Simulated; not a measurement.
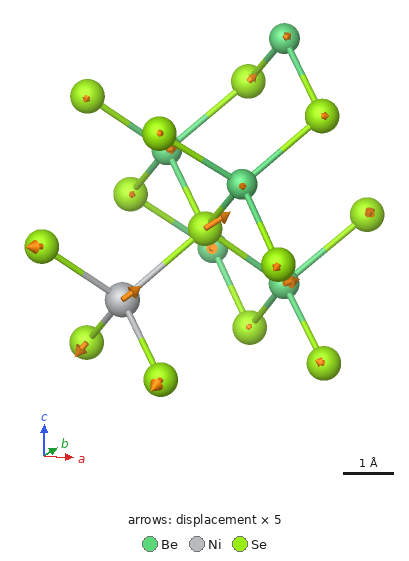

This is a relaxation of a defect cell of composition Be31NiSe32. The starting structure is drawn; orange arrows show the displacements, magnified 5 times.

A ball-and-stick model of the atoms within 4.2 Å of the atom that moves most (axes of the cell of the calculation), seen slightly off an axis.

Computed with DFT, PBEsol, PAW, plane waves. Settings: plane-wave cutoff 420 eV; k-point mesh 1 × 1 × 1; mesh shifted by (0.25, 0.25, 0.25); no spin polarisation; atoms relaxed in a fixed cell; force threshold 0.03 eV/Å; at most 80 steps.

Question: What did the optimiser do to the structure, and how much energy did it gain?

Answer: A Se atom moves most: 0.13 Å roughly along [1 1 1]. By element the largest moves are Se 0.13 Å, Ni 0.10 Å, Be 0.08 Å. The cell stays as it was. Among the contacts that change: Ni–Se 2.194 → 2.308 Å, Ni–Se 2.223 → 2.310 Å, Be–Se 2.244 → 2.190 Å, Be–Se 2.220 → 2.190 Å. Among the angles between lasting bonds that change: Se–Ni–Se 111.1° → 106.3°, Se–Ni–Se 108.7° → 112.5°, Se–Ni–Se 109.2° → 112.6°. After 4 geometry steps the energy has fallen by 0.518 eV per cell of the calculation. The largest force component goes from 0.98 to 0.0095 eV/Å.

Limits of the set-up: an element that often carries a moment was run without spin polarisation.

Run time: the PBEsol relaxation behind this (64 atoms in its input) took 4.6 s on one NVIDIA GB200 GPU, with 8 threads of Arm Neoverse V2. Launch command: `dft run in.yaml --threads 8 --pin off --max-ram 118750MiB --runs-dir r --events-out ev --progress --plain --backend cuda --devices 0, --max-vram 170GiB`. The host was shared, and the program was a development build.
